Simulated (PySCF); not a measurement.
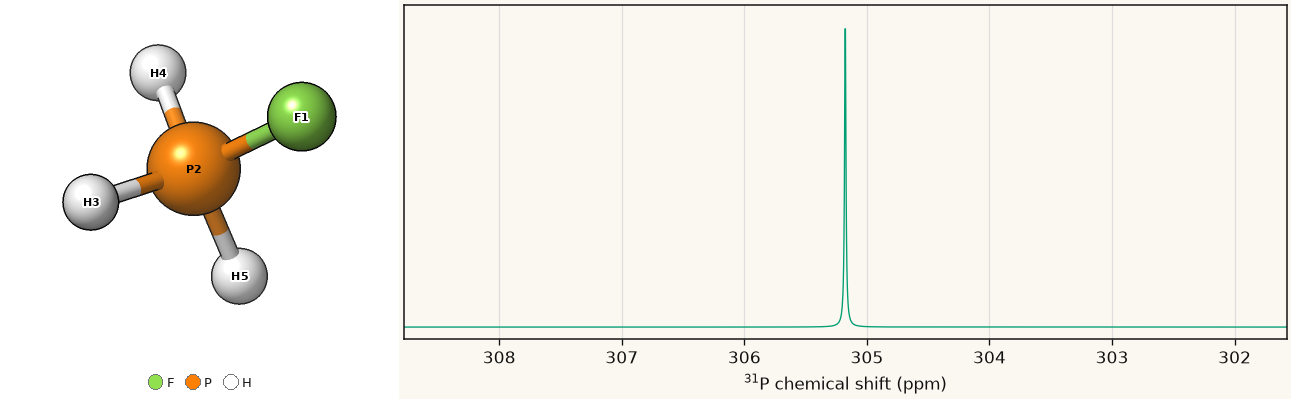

Spectrum and numbered structure of PH₃F⁺, SMILES F[PH3+]. GIAO shifts, KT3/pcSseg-2, PySCF 2.14.0, at a PBE0-D3(BJ)/def2-SVP geometry (no frequency check), against PH₃ for ³¹P computed at the same level (³¹P: the usual scale starts at 85 % H₃PO₄ instead). Gas phase, fully decoupled, line heights follow the number of nuclei, widths are arbitrary (no quadrupolar broadening); values of one conformer, averaged over methyl-type rotors and exact or near symmetry.

**Where does the ³¹P line lie?**

At 305.2 ppm (P2).

Timing: the KT3/pcSseg-2 NMR shielding run behind this (5 atoms in its input) took 4.5 s of wall time on one thread of Arm Neoverse V1, with a peak memory of 0.39 GiB. The host was shared with other jobs, which can slow a run.
